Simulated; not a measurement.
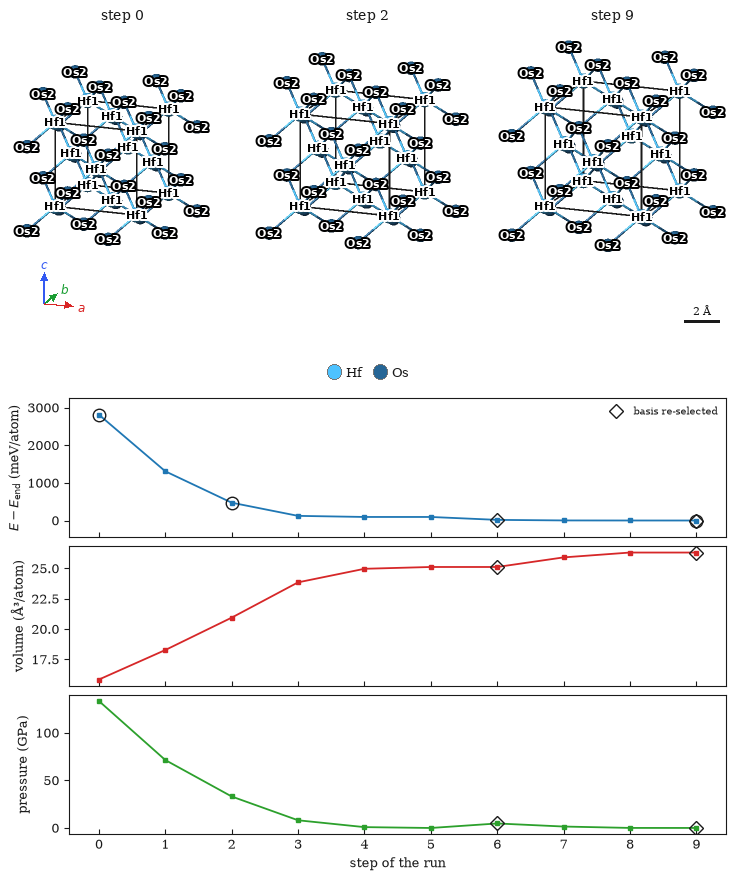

Frames of a relaxation of crystalline HfOs (a generated structure, set up in F-43m) (coarse preliminary run), marked on the history of the run. Style: ball-and-stick. Shown: the conventional cell (4 times the calculation's cell), slightly off an axis. Lengths and directions refer to the drawn axes.

These are results of DFT PBE, scalar-relativistic, plane waves, PAW, not measurements.

Input
```yaml
crystal:
  lattice:
    - [0.0, 2.51166713, 2.51166713]
    - [2.51166713, 0.0, 2.51166713]
    - [2.51166713, 2.51166713, 0.0]
  atoms:
    - { symbol: Hf, position: [0.0, 0.0, 0.0] }
    - { symbol: Os, position: [0.25, 0.25, 0.25] }
basis:
  ecutwfc: 420
kpoints:
  mp_grid: { grid: [6, 6, 6] }
hamiltonian:
  xc: pbe
scf:
  occupations: { method: gaussian, width: 0.1 }
  lower_state_search: "off"
output:
  forces: true
  stress: true
  eigenvalues: true
relax:
  adjacent_minimum: "off"
  f_tol: 0.04
  max_steps: 70
  cell: { stress_tol: 0.4 }
```

Launched with:
```bash
dft run input.yaml --threads 1 --pin off --max-ram 2560MiB --backend cpu --events-out ev --progress --plain --runs-dir out
```

### What happens along the run?

No atom moves by more than 0.005 Å relative to the cell. Cell: a = b = c 5.023 → 5.949 Å (+18.4 %). Volume +66.1 %. Near-neighbour distances that change, for instance: Hf1–Os2 2.175 → 2.576 Å. The space group stays F-43m (No. 216). The energy falls by 2813 meV per atom in 7 accepted moves (9 points after the start). All forces vanish by symmetry, so only the cell relaxes. The pressure goes from 133.46 to 0.01 GPa. At 2 points the geometry stayed and the basis and grid were re-selected for the new cell (energy shift of 77.2 meV per atom at most each time). Cost: 14 s on 1 thread of Arm Neoverse V2 (shared host), peak memory 0.34 GiB. From step 0 to 2: volume +32.2 %, energy −2339 meV per atom. From step 2 to 9: volume +25.6 %, energy −474 meV per atom.

```tsv
step	E − E(0), meV/atom	pressure, GPa	volume, Å³/atom	note
0	0.00	133.46	15.845	
1	-1504.56	71.42	18.277	
2	-2339.02	33.08	20.946	
3	-2689.59	8.07	23.855	
4	-2718.55	0.88	24.973	
5	-2718.71	-0.03	25.122	
6	-2795.95	4.72	25.122	same geometry, new basis
7	-2810.80	1.50	25.913	
8	-2812.52	0.04	26.312	
9	-2812.89	0.01	26.312	same geometry, new basis
```
